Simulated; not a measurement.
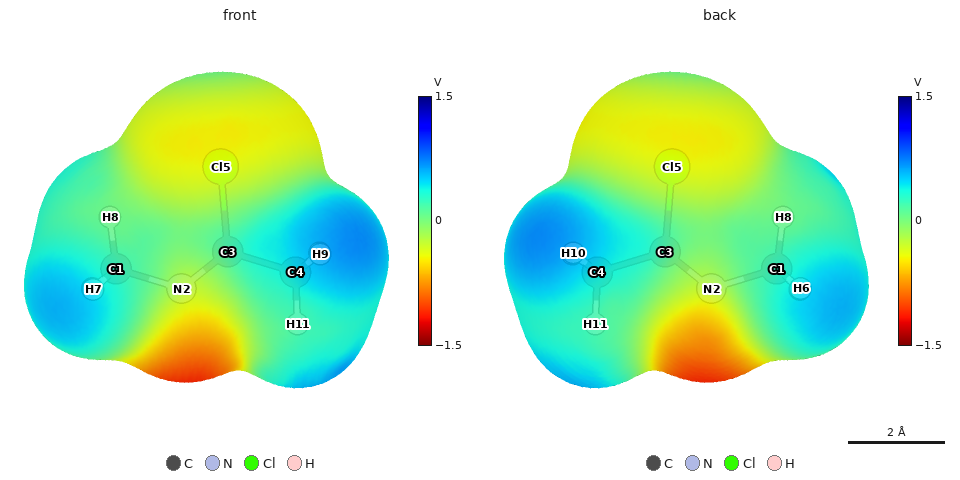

C₃H₆ClN (SMILES CN=C(C)Cl). The molecular electrostatic potential painted on the density surface at 0.001 e/bohr³, seen from the front and from behind; the colour scale runs from red (negative) to blue (positive).

Geometry: PBE0-D4/def2-TZVP.

All numbers below come from RKS PBE0-D4/def2-TZVPP.

```tsv
atom	x (Å)	y (Å)	z (Å)
C	-1.4635	1.1988	-0.1781
N	-0.7332	-0.0317	-0.2473
C	0.4490	-0.1719	0.1066
C	1.2064	-1.4487	0.0324
Cl	1.4531	1.1539	0.7723
H	-1.8189	1.4509	-1.1804
H	-2.3493	1.0447	0.4432
H	-0.8821	2.0348	0.2211
H	1.5541	-1.7377	1.0263
H	2.0890	-1.3259	-0.5989
H	0.5610	-2.2243	-0.3767
```

### Where is the surface potential most negative and most positive?

The most negative region (about −1.1 V) lies over N2, the most positive (about +0.7 V) over H9 and H10. N2 is a likely acceptor of a hydrogen bond.

Run time: the PBE0-D4/def2-TZVPP single point behind this (11 atoms in its input) took 3.3 s of wall time on 4 threads of Arm Neoverse V1. The host was shared, so the time is rough. The program was a development build.
